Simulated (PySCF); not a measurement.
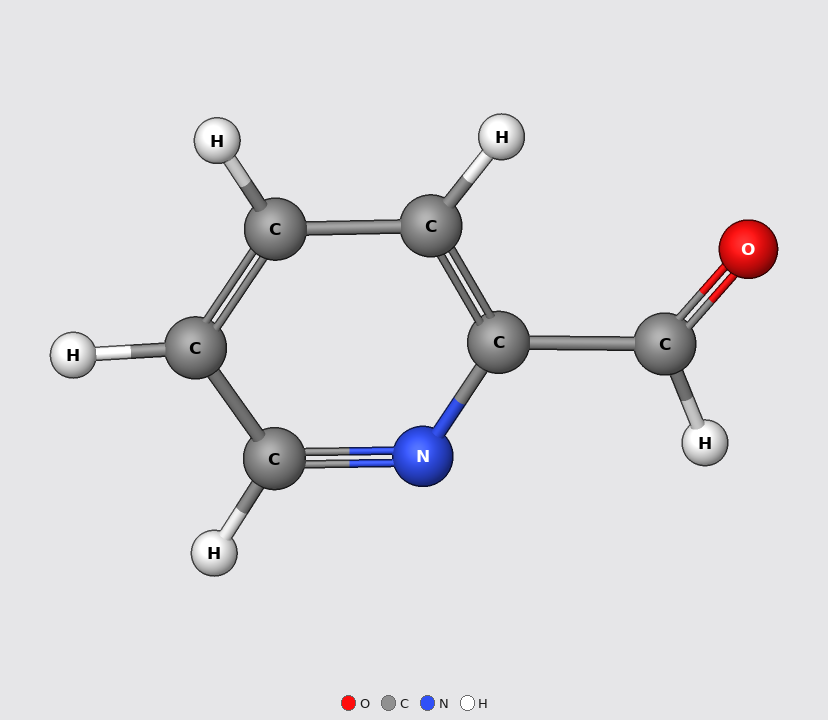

Simulated data, not a measurement (program: PySCF).

A ball-and-stick model of a molecule. Multiple sticks mark multiple bonds (one Kekulé form).

Count the atoms of each element.

Answer. C₆H₅NO, 13 atoms: 6 carbon, 5 hydrogen, 1 nitrogen and 1 oxygen.

Give a SMILES string for it.

Answer. O=Cc1ccccn1

Describe its rings.

Answer. Independent rings (smallest set): 1 of 6 members, 1 of them aromatic.

The PBE0-D3(BJ)/def2-SVP geometry optimisation behind this (13 atoms in its input) took 38 s on one thread (processor not recorded).
